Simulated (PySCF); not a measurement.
# CH₇NO₂Si₃: what the fields show

```tsv
atom	x (Å)	y (Å)	z (Å)
Si	-0.7958	1.1375	0.0201
O	0.0588	0.7616	1.3605
Si	1.4534	0.0961	1.9925
O	-1.4613	-0.1752	-0.6877
Si	-1.1949	-1.6435	-1.4365
C	0.4117	1.8721	-1.1995
N	1.1679	2.3132	-1.9598
H	-1.8436	2.1232	0.3366
H	1.6503	0.6564	3.3566
H	1.3006	-1.3855	2.0642
H	2.6110	0.4394	1.1168
H	-2.4802	-2.3920	-1.4424
H	-0.1604	-2.4053	-0.6759
H	-0.7240	-1.4129	-2.8312
```

Geometry: PBE0-D3(BJ)/def2-SVP.

These are results of PBE0/pcSseg-1, SCF density, gas phase, non-relativistic in PySCF 2.14.0, not measurements.

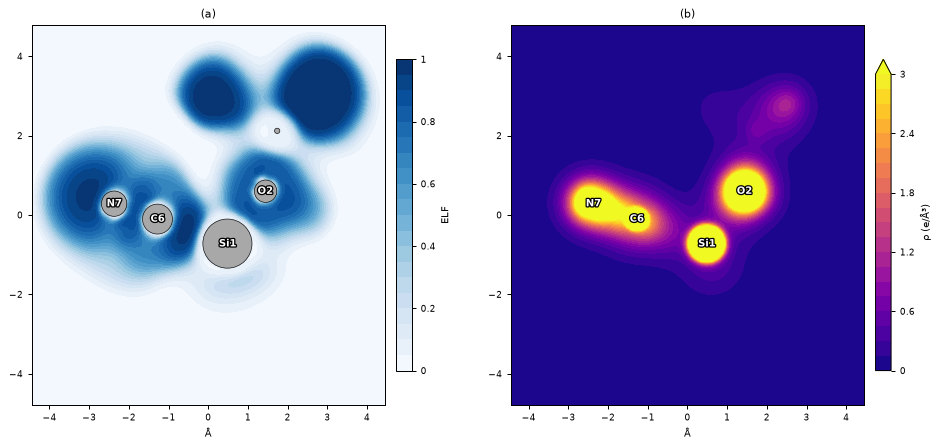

Figure 1. (a) electron localisation function; (b) electron density on the plane of atoms O2, Si1 and C6. Grey discs cover the atomic cores in the ELF map.

Question: Read the bonding off the picture.

Answer:
- The plane passes through Si, O, C and N nuclei.
- C–N (1.16 Å): the density is about 3.5 e/Å³ at the midpoint; the ELF peaks at about 0.85 between the atoms: a multiple bond.
- Si–O (1.63 Å): ρ is about 1.1 e/Å³ halfway; the ELF peaks at about 0.85 between the atoms; a polar covalent bond.
- C–Si (1.87 Å): ρ at the midpoint is about 0.91 e/Å³; the ELF peaks at about 1 between the atoms (a shared electron pair).
- The ELF also peaks beside O2 and N7, away from the bonds: lone-pair regions.

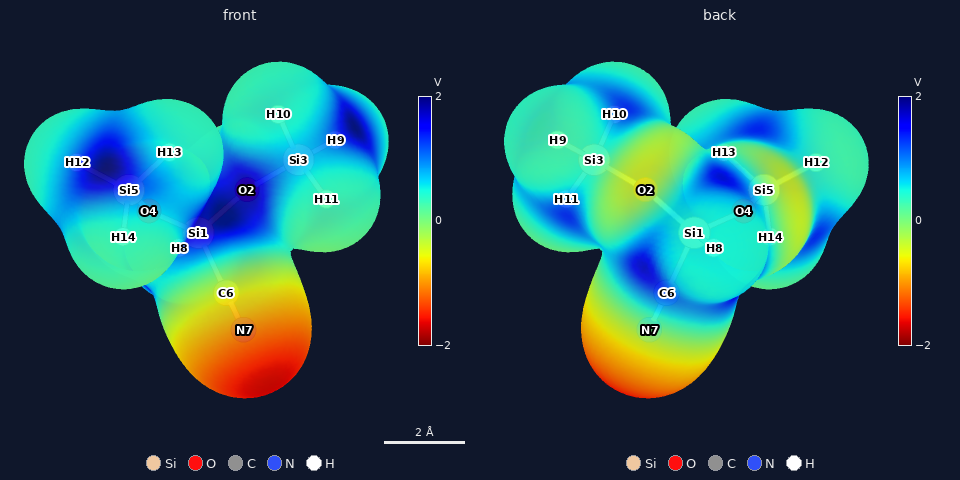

Figure 2. The electrostatic potential painted on the density surface at 0.002 e/bohr³, seen from the front and from behind; red is negative and blue positive.

Question: Describe the electrostatic potential map.

Answer: The most negative region (about −1.7 V) lies over N7, the most positive (about +1.9 V) over Si1, Si3 and Si5. N7 is a likely acceptor of a hydrogen bond.

Question: What dipole moment does the calculation give?

Answer: Its dipole moment is 3.08 D.

The PBE0/pcSseg-1 NMR shielding run behind this (14 atoms in its input) needed 41 s (wall time) on one thread of Arm Neoverse V1, with a peak memory of 0.89 GiB. The host was shared with other jobs.
